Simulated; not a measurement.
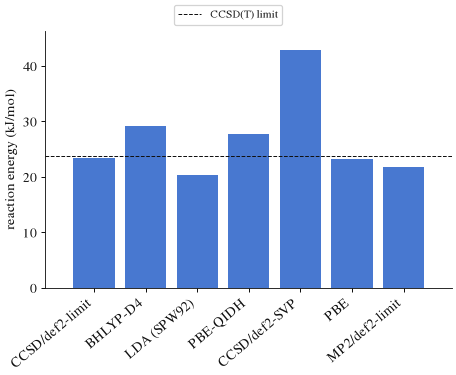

Electronic reaction energy of GaBrCl₂ ([Cl][Ga]([Cl])[Br]) + Si₂H₆ ([SiH3][SiH3]) → GaHCl₂ ([Cl][GaH][Cl]) + Si₂H₅Br ([SiH3][SiH2]Br) (SMILES in brackets) at several levels (functionals in def2-TZVPP unless a basis is named), isolated molecules at PBE0-D4 triple-zeta geometries, minima by their frequencies, no zero-point or thermal terms. The line is frozen-core CCSD(T) at the basis limit (MP2 extrapolated from triple and quadruple zeta, plus CCSD(T) less MP2 in a smaller set). PBE-QIDH holds a correlation term that converges slowly with the basis, so part of the distance to the limit is basis error. No dispersion term is added to PBE-QIDH and PBE. The distance of CCSD/def2-SVP to the limit includes basis error. The limit lies 7.7 kJ/mol from CCSD(T)/def2-TZVPP, so the line itself is uncertain by a part of that.

Question: What range do the values span, the line included?

Answer: From 20.3 kJ/mol (LDA (SPW92)) to 42.9 kJ/mol (CCSD/def2-SVP).

Question: What do zero-point energy and temperature add?

Answer: Zero-point change −0.3 kJ/mol; at 298.15 K and 1 bar the CCSD(T) limit plus thermal terms gives an enthalpy of reaction of 22.3 and a free energy of 17.9 kJ/mol (harmonic PBE0-D4 modes, ideal gas).

Note: no scalar relativity up to krypton; outer-core shells are correlated without core-valence functions, which makes the correlated values less sure.
